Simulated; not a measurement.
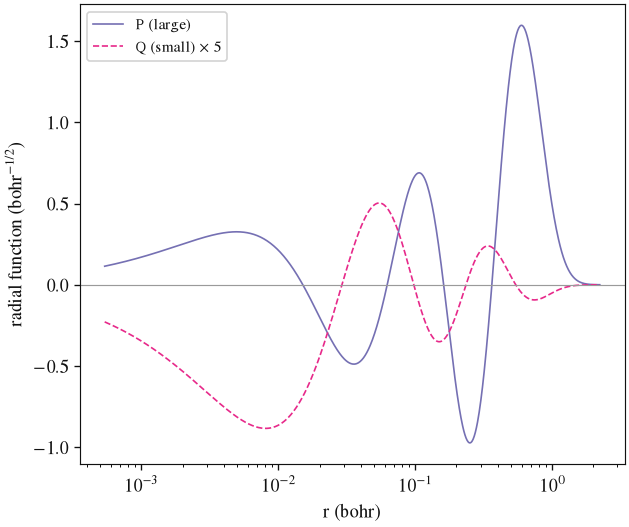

System: the Np²⁹⁺ ion, configuration [Kr] 4d10 4f14 5s2 5p2 (open shells shared over both j by 2j + 1). Theory: Dirac Kohn-Sham, PBE, spin-unpolarised, spherical densities, point nucleus (computed with the in-house radial solver).

The plot shows the large and small radial components of one occupied spinor.

**Which spinor (n, l, j) is it?**

It is 5s1/2. The spinor has κ = −1: the large component has l = 0 and 4 radial nodes (r = 0.0151, 0.0624, 0.161 and 0.363 bohr), the small one has l = 1. The small component carries 0.15 % of the norm; ⟨r⟩ = 0.606 bohr and the eigenvalue is −1028 eV. The nodes of P give n − l − 1 and its extent picks the shell; Q has as many nodes as P for κ < 0 and one more for κ > 0.

Timing: the run behind this took 0.3 s (wall time) on one thread (processor not recorded).
